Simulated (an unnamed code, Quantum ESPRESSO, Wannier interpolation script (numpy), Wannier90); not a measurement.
# Spin Hall response of 1T MoSe2 monolayer, part 2 of 3

How well does 1T MoSe2 monolayer turn a charge current into a spin current?

Quantum ESPRESSO and Wannier90; PBE, plane waves, spinors with spin–orbit coupling; Wannier interpolation.

So far. Step 4 (Self-consistent run): The run, held to time reversal, converged; its Fermi energy lies at 2.71 eV on this program's zero.

## 8. Wannier90

Level of this step: PBE plane-wave DFT on spinors with spin-orbit coupling, PseudoDojo norm-conserving fully relativistic potentials; Wannier functions (Wannier90).

The subspace is chosen for smoothness across the zone with the frozen states kept; with no localisation steps the functions are the projections of the trial orbitals on that subspace.

w.win reads:

```
num_wann = 28
num_bands = 94
exclude_bands = 1-28
dis_win_max = 24.07
dis_froz_max = 5.81
dis_num_iter = 40
dis_conv_tol = 1e-7
dis_mix_ratio = 0.8
num_iter = 0
conv_tol = 1e-6
conv_window = 4
num_print_cycles = 50
guiding_centres = true
spinors = true
spn_formatted = true
write_u_matrices = true
begin projections
f=-0.000000,-0.000000,0.500000:s;d
f=0.333333,0.666667,0.606487:s;p
f=0.666667,0.333333,0.393513:s;p
end projections
begin unit_cell_cart
ang
 3.28551919 0.00000000 -0.00000000
 -1.64275960 2.84534308 0.00000000
 -0.00000000 0.00000000 16.16000000
end unit_cell_cart
begin atoms_frac
Mo -0.00000000 -0.00000000 0.50000000
Se 0.33333333 0.66666667 0.60648656
Se 0.66666667 0.33333333 0.39351344
end atoms_frac
mp_grid = 5 5 1
begin kpoints
 0.0000000000 0.0000000000 0.0000000000
 0.0000000000 0.2000000000 0.0000000000
 0.0000000000 0.4000000000 0.0000000000
 ... (the rest of the uniform mesh)
end kpoints
```

On the command line:

```console
$ OMP_NUM_THREADS=1 mpirun -n 4 wannier90.x w > wannier90.out
```

Output:

```text
[excerpt: banners, tables of k-points and intermediate centres left out]
                                    SYSTEM
                                    ------
                              Lattice Vectors (Ang)
                    a_1     3.285519   0.000000  -0.000000
                    a_2    -1.642760   2.845343   0.000000
                    a_3    -0.000000   0.000000  16.160000
                   Unit Cell Volume:     151.07062  (Ang^3)
                        Reciprocal-Space Vectors (Ang^-1)
                    b_1     1.912387   1.104117   0.000000
                    b_2    -0.000000   2.208235  -0.000000
                    b_3     0.000000   0.000000   0.388811
 *----------------------------------------------------------------------------*
 |   Site       Fractional Coordinate          Cartesian Coordinate (Ang)     |
 +----------------------------------------------------------------------------+
 | mo   1   0.00000   0.00000   0.50000   |    0.00000   0.00000   8.08000    |
 | se   1   0.33333   0.66667   0.60649   |   -0.00000   1.89690   9.80082    |
 | se   2   0.66667   0.33333   0.39351   |    1.64276   0.94845   6.35918    |
 *----------------------------------------------------------------------------*
                                ------------
[... cut ...]
  WF centre and spread   10  (  0.000000, -0.000000,  8.080000 )     1.35567654
  WF centre and spread   11  (  0.000000, -0.000000,  8.080000 )     1.35567599
  WF centre and spread   12  (  0.000000,  0.000000,  8.080000 )     1.35567599
  WF centre and spread   13  ( -0.000015,  1.896904,  9.785942 )     1.10337883
  WF centre and spread   14  ( -0.000015,  1.896904,  9.785942 )     1.10337884
  WF centre and spread   15  ( -0.000000,  1.896896,  9.827469 )     1.85523923
  WF centre and spread   16  ( -0.000000,  1.896896,  9.827469 )     1.85523925
  WF centre and spread   17  (  0.000015,  1.880963,  9.800039 )     1.74459571
  WF centre and spread   18  (  0.000015,  1.880963,  9.800039 )     1.74459573
  WF centre and spread   19  ( -0.000000,  1.913466,  9.800038 )     1.74460795
  WF centre and spread   20  ( -0.000000,  1.913466,  9.800038 )     1.74460798
  WF centre and spread   21  (  1.642775,  0.948439,  6.374058 )     1.10337883
  WF centre and spread   22  (  1.642775,  0.948439,  6.374058 )     1.10337883
  WF centre and spread   23  (  1.642760,  0.948448,  6.332531 )     1.85523923
  WF centre and spread   24  (  1.642760,  0.948448,  6.332531 )     1.85523921
  WF centre and spread   25  (  1.642744,  0.964380,  6.359961 )     1.74459571
  WF centre and spread   26  (  1.642744,  0.964380,  6.359961 )     1.74459570
  WF centre and spread   27  (  1.642760,  0.931877,  6.359962 )     1.74460796
  WF centre and spread   28  (  1.642760,  0.931877,  6.359962 )     1.74460793
  Sum of centres and spreads ( 13.142077, 22.762745,226.240000 )    44.71333163
         Spreads (Ang^2)       Omega I      =    34.582090582
        ================       Omega D      =     0.054867587
                               Omega OD     =    10.076373519
    Final Spread (Ang^2)       Omega Total  =    44.713331689
 Writing checkpoint file w.chk... done
 *---------------------------------------------------------------------------*
 |                               PLOTTING                                    |
 *---------------------------------------------------------------------------*
 *===========================================================================*
 *===========================================================================*
 All done: wannier90 exiting
```

Wannier90's subspace iteration was stopped at its cap, which is common practice; the check of the interpolation is the first test of the model.

This step gave:

| Property | Result |
| --- | --- |
| gauge-invariant spread | 34.58 Å² |
| diagonal spread | 0.05487 Å² |
| off-diagonal spread | 10.08 Å² |
| total spread | 44.71 Å² |

## 9. Check of the interpolation

Before any sum the model is held against the path.

w.win reads:

```
(the same file with)
geninterp = true
```

On the command line:

```console
$ OMP_NUM_THREADS=1 postw90.x w > geninterp.out
```

Output:

```text
[excerpt: banners, tables of k-points and intermediate centres left out]
                                    SYSTEM
                                    ------
                              Lattice Vectors (Ang)
                    a_1     3.285519   0.000000  -0.000000
                    a_2    -1.642760   2.845343   0.000000
                    a_3    -0.000000   0.000000  16.160000
                   Unit Cell Volume:     151.07062  (Ang^3)
                        Reciprocal-Space Vectors (Ang^-1)
                    b_1     1.912387   1.104117   0.000000
                    b_2    -0.000000   2.208235  -0.000000
                    b_3     0.000000   0.000000   0.388811
 *----------------------------------------------------------------------------*
 |   Site       Fractional Coordinate          Cartesian Coordinate (Ang)     |
 +----------------------------------------------------------------------------+
 | mo   1   0.00000   0.00000   0.50000   |    0.00000   0.00000   8.08000    |
 | se   1   0.33333   0.66667   0.60649   |   -0.00000   1.89690   9.80082    |
 | se   2   0.66667   0.33333   0.39351   |    1.64276   0.94845   6.35918    |
 *----------------------------------------------------------------------------*
 *-------------------------------- POSTW90 -----------------------------------*
 |  Number of Wannier Functions               :                28             |
 |  Number of electrons per state             :                 1             |
 |  Scissor shift applied to conduction bands :             0.000             |
 |  Number of valence bands                   :       not defined             |
 |  Fermi energy (eV)                         :             0.000             |
 |  Output verbosity (1=low, 5=high)          :                 1             |
[... cut ...]
 *----------------------------------------------------------------------------*
 *----------------------------------------------------------------------------*
 *------------------------Generic Band Interpolation--------------------------*
 |  Compute Properties at given k-points      :                 T             |
 |  Calculate band gradients                  :                 F             |
 |  Write data into a single file             :                 T             |
 *----------------------------------------------------------------------------*
 *---------------------------------- K-MESH ----------------------------------*
 +----------------------------------------------------------------------------+
 |                    Distance to Nearest-Neighbour Shells                    |
 |                    ------------------------------------                    |
 |          Shell             Distance (Ang^-1)          Multiplicity         |
 |          -----             -----------------          ------------         |
 +----------------------------------------------------------------------------+
 | The b-vectors are chosen automatically                                     |
 | The following shells are used:                       1,  2                 |
 +----------------------------------------------------------------------------+
 |                        Shell   # Nearest-Neighbours                        |
 |                        -----   --------------------                        |
 |                          1               2                                 |
 |                          2               6                                 |
 +----------------------------------------------------------------------------+
 | Completeness relation is fully satisfied [Eq. (B1), PRB 56, 12847 (1997)]  |
 +----------------------------------------------------------------------------+
 |                  b_k Vectors (Ang^-1) and Weights (Ang^2)                  |
 |                  ----------------------------------------                  |
 |            No.         b_k(x)      b_k(y)      b_k(z)        w_b           |
 |            ---        --------------------------------     --------        |
 +----------------------------------------------------------------------------+
 |                           b_k Directions (Ang^-1)                          |
 |                           -----------------------                          |
 |            No.           x           y           z                         |
 |            ---        --------------------------------                     |
 +----------------------------------------------------------------------------+
 Reading restart information from file w.chk :
 written on   at 21:13:53 ... done
 *---------------------------------------------------------------------------*
 |                      Generic Band Interpolation routines                  |
 *---------------------------------------------------------------------------*
 |                                All done.                                  |
 *---------------------------------------------------------------------------*
 *===========================================================================*
 *===========================================================================*
 All done: postw90 exiting
```

Wannier model against the run's bands. The electronic bands at the labelled points (eV, zero at the Fermi level; # counts the bands kept):

```tsv
point	#11	#12	#13	#14	#15	#16	#17	#18
Γ	-0.89	-0.89	-0.88	-0.88	0.19	0.19	0.55	0.55
M	-2.23	-2.23	-1.22	-1.22	0.80	0.80	1.17	1.17
K	-3.82	-3.82	0.13	0.13	0.25	0.25	0.79	0.79
Γ	-0.89	-0.89	-0.88	-0.88	0.19	0.19	0.55	0.55
```

The same for DFT:

```tsv
point	#11	#12	#13	#14	#15	#16	#17	#18
Γ	-0.89	-0.89	-0.88	-0.88	0.19	0.19	0.55	0.55
M	-2.24	-2.24	-1.26	-1.26	0.85	0.85	1.34	1.34
K	-3.76	-3.76	0.11	0.11	0.23	0.23	0.72	0.72
Γ	-0.89	-0.89	-0.88	-0.88	0.19	0.19	0.55	0.55
```

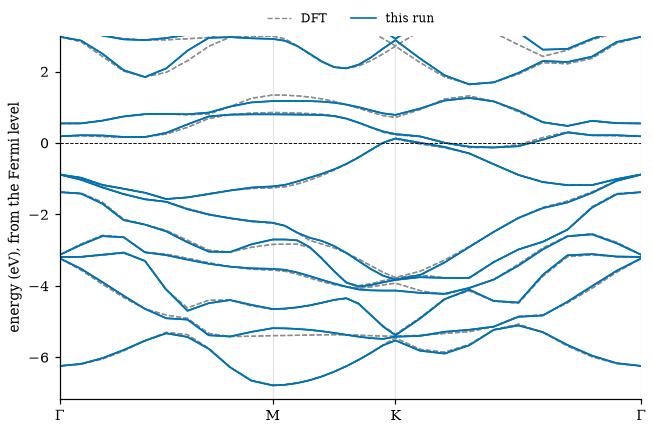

Electronic bands along the path; dashed: DFT.

This step gave:

```yaml
miss_along_the_path_near_the_fermi_energy_r_m_s: 0.0416 eV
miss_along_the_path_near_the_fermi_energy_largest: 0.1694 eV
```

[end of part 2 of 3]

[Logs and program files are shortened in this print: banners, set-up blocks, solver, clock and traceback lines can be left out without a mark of their own.]

[Logs are printed without paths, hosts, clocks, repeated set-up lines and the standing remarks that a program may print on its own settings, such as how far it seeks lower states.]

[Hosts, paths, dates, database ids (printed as entryN), source tags and the programs' standing remarks are cut or masked in the printed files.]

[Where a cell is said to come from a database of computed structures, the database is the Materials Project.]

[Lattice constants of own cells that a recipe calls measured were typed without a cited source.]

[This study's Quantum ESPRESSO runs used version 7.5.]
